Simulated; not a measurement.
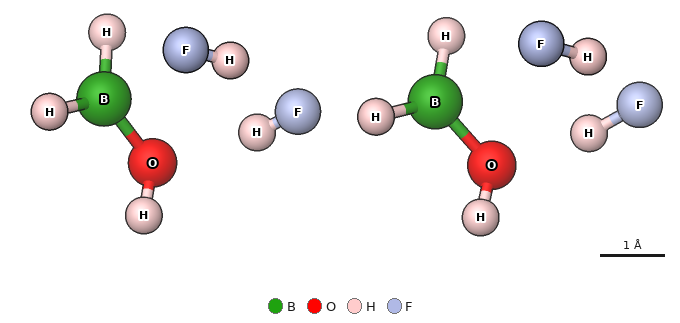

Two geometries of BH₅OF₂ (started from a transition state, displaced along its imaginary mode), drawn at one scale. One is the start of a relaxation, the other its converged end. A ball-and-stick model, seen at a tilt.

All numbers below come from RKS PBE0-D4/def2-TZVP. Set-up: force threshold 0.005 eV/Å; at most 200 steps.

Which of the two is the end point?

The right one is the relaxed one. An F atom moves most after the best rigid fit: 0.39 Å. Largest moves by element: F 0.39 Å, H 0.32 Å, B 0.17 Å, O 0.06 Å. Some distances before and after: B–F 2.070 → 2.631 Å, F–H 0.770 → 0.954 Å, F–H 0.806 → 0.939 Å, B–O 1.339 → 1.373 Å. Among the angles between lasting bonds that change: H–B–H 121.1° → 124.4°. The energy falls by 2.050 eV in 12 accepted moves (13 points after the start). The largest force component goes from 14 to 0.0028 eV/Å. The line search rejected the trial step at point 12 of the run, counted from 0.

The PBE0-D4/def2-TZVP run behind this (9 atoms in its input) took 19 s on 4 threads (processor not recorded). The program was a development build.
